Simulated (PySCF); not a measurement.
**C₅H₁₂Cl₂Si₂: density, localisation and related maps**

The calculation's input:

```
{"job": {"kind": "nmr", "xc": "PBE0", "basis": "pcSseg-1"}, "charge": 0, "multiplicity": 1}
Si     2.739419     1.062079    -0.235283
C      2.193793    -0.714062     0.190273
C      0.764793    -1.029801    -0.196715
Cl     0.433407    -2.771006     0.127260
C     -0.282537    -0.177147     0.510828
Cl    -0.131415    -0.391073     2.288119
C     -1.688259    -0.467573     0.079288
C     -2.176739     0.257692    -1.186841
Si    -3.087293     0.767314     0.381266
H      2.199584     2.020022     0.729540
H      2.250035     1.398154    -1.575970
H      4.199618     1.100835    -0.207221
H      2.848971    -1.419834    -0.323934
H      2.319116    -0.893818     1.259203
H      0.619849    -0.909250    -1.274790
H     -0.043620     0.874567     0.325392
H     -1.913483    -1.527754     0.111020
H     -1.462537     0.932539    -1.640195
H     -2.650287    -0.368317    -1.929857
H     -4.413519     0.232193     0.615092
H     -2.727818     2.041182     0.973782
```

Launched as:

```sh
OMP_NUM_THREADS=1 python probes_run.py task.json out
```

Geometry: GFN2-xTB.

These are results of PBE0/pcSseg-1, SCF density, gas phase, non-relativistic in PySCF, not measurements.

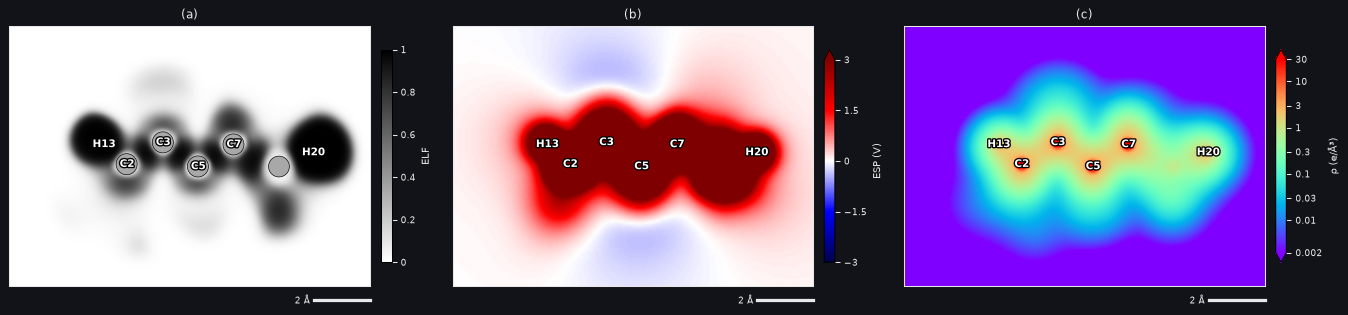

Figure 1. (a) electron localisation function; (b) molecular electrostatic potential; (c) total electron density on the plane of atoms C2, C3 and C5. Grey discs cover the atomic cores in the ELF map.

What do the fields say about this system?

Answer. The section cuts through C and H sites. C–C (1.50 Å): ρ is about 1.7 e/Å³ halfway; the ELF peaks at about 0.95 between the atoms (a covalent bond). C–H (1.09 Å): ρ at the midpoint is about 1.9 e/Å³; the ELF climbs to about 1 towards the hydrogen, as it does in any bond to H: a covalent bond by its length. In this plane, outside the dense part of the molecule, the potential is most negative (−0.4 V) near Cl4, which lies off the plane.

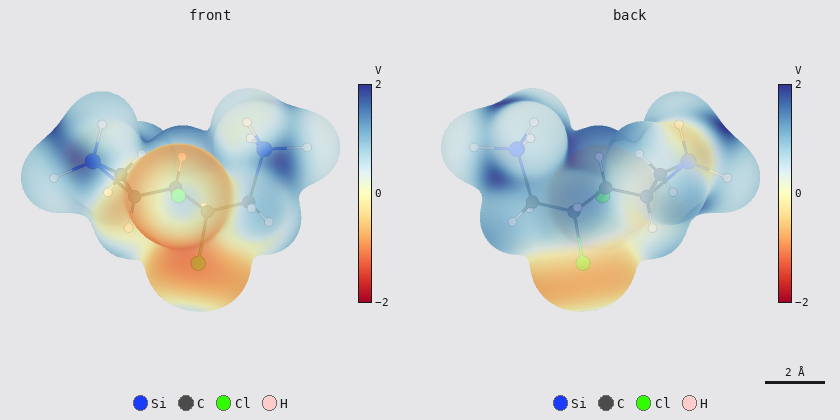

Figure 2. The molecular electrostatic potential painted on the density surface at 0.004 e/bohr³, seen from the front and from behind; the colour scale runs from red (negative) to blue (positive).

Where is the surface potential most negative and most positive?

Answer. The most negative region (about −1.1 V) lies over Cl4 and Cl6, the most positive (about +1.9 V) over Si1 and Si9. Cl4 shows a σ-hole: about +0.4 V at the tip opposite its bond, against about −0.5 V on its flanks. Cl6 shows a σ-hole: about +0.4 V at the tip opposite its bond, against about −0.6 V on its flanks.

Time and hardware: the PBE0/pcSseg-1 NMR shielding run behind this (21 atoms in its input) took 2.1 min on one thread of Arm Neoverse N1, with a peak memory of 1.1 GiB. The host was shared with other jobs.
